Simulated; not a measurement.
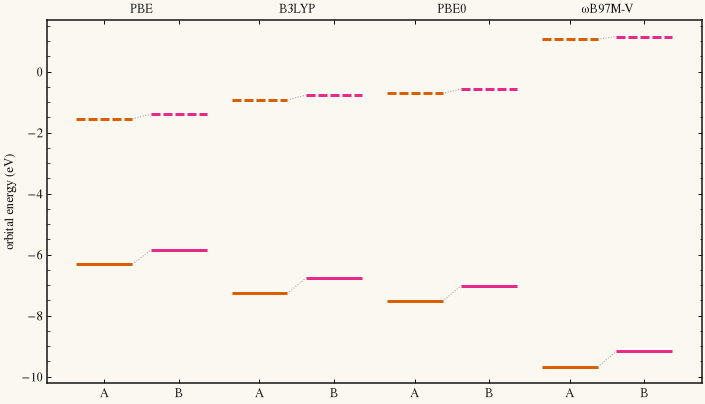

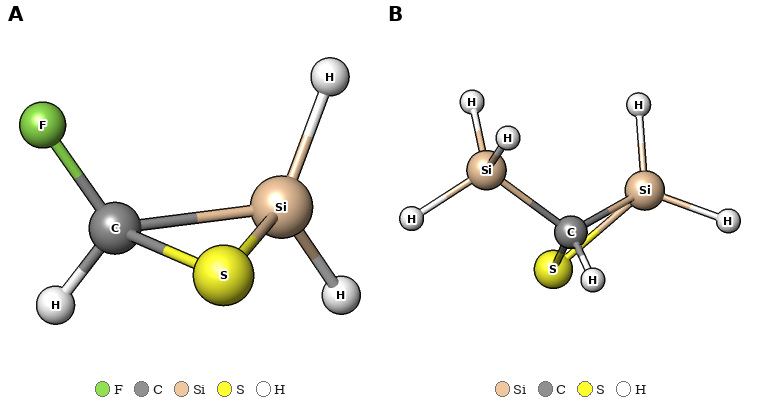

One change: A, CH₃FSSi (SMILES F[C@H]1[SiH2]S1), becomes B, CH₆SSi₂ (SMILES [SiH3][C@@H]1[SiH2]S1). F on C is replaced by SiH₃. HOMO (solid) and LUMO (dashed) computed in def2-TZVPP at PBE0-D4/def2-TZVP geometries, both minima by their frequencies, gas phase. Empty levels above zero depend strongly on the basis.

**What does the change do to HOMO and LUMO?**

PBE: the HOMO rises by 0.48 eV, the LUMO rises by 0.14 eV, and the separation goes from 4.78 to 4.44 eV. B3LYP: the HOMO rises by 0.51 eV, the LUMO rises by 0.16 eV, and the separation goes from 6.35 to 5.99 eV. PBE0: the HOMO rises by 0.51 eV, the LUMO rises by 0.15 eV, and the separation goes from 6.81 to 6.45 eV. ωB97M-V: the HOMO rises by 0.51 eV, the LUMO rises by 0.09 eV, and the separation goes from 10.74 to 10.32 eV.

**Do the functionals agree on the effect?**

They agree on the direction for both levels; the HOMO shift lies between 0.48 and 0.51 eV and the LUMO shift between 0.09 and 0.16 eV, while the separations themselves differ by up to 6.0 eV between functionals.
